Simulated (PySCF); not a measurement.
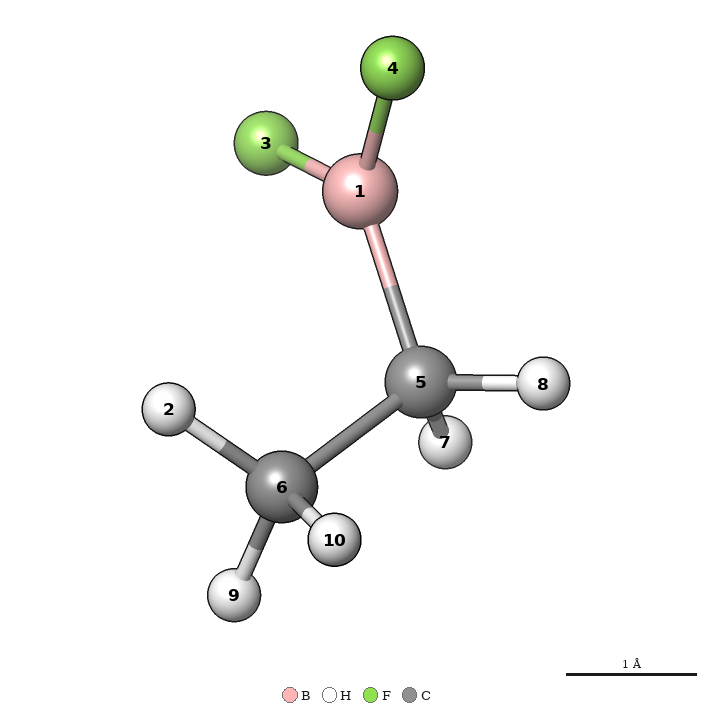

Orthographic view with a scale bar. Computed geometry: PBE0-D4/def2-TZVP optimisation. No frequency run is at hand to confirm it as a minimum.

Reconstruct the coordinates (Å) as seen: x to the right, y up, z towards the viewer, origin at the mean of the atomic positions.

```xyz
10
C2H5BF2
B    0.12   1.33  -0.46
H   -1.36  -0.35   0.80
F   -0.61   1.70  -1.50
F    0.37   2.28   0.43
C    0.59  -0.14  -0.25
C   -0.49  -0.95   0.52
H    0.78  -0.60  -1.22
H    1.53  -0.15   0.30
H   -0.85  -1.78  -0.07
H   -0.08  -1.35   1.45
```

A run of the PBE0-D4/def2-TZVP calculation behind this (10 atoms in its input) took 3.8 min on 4 threads of Arm Neoverse V1. The host was shared with other jobs, which can slow a run.
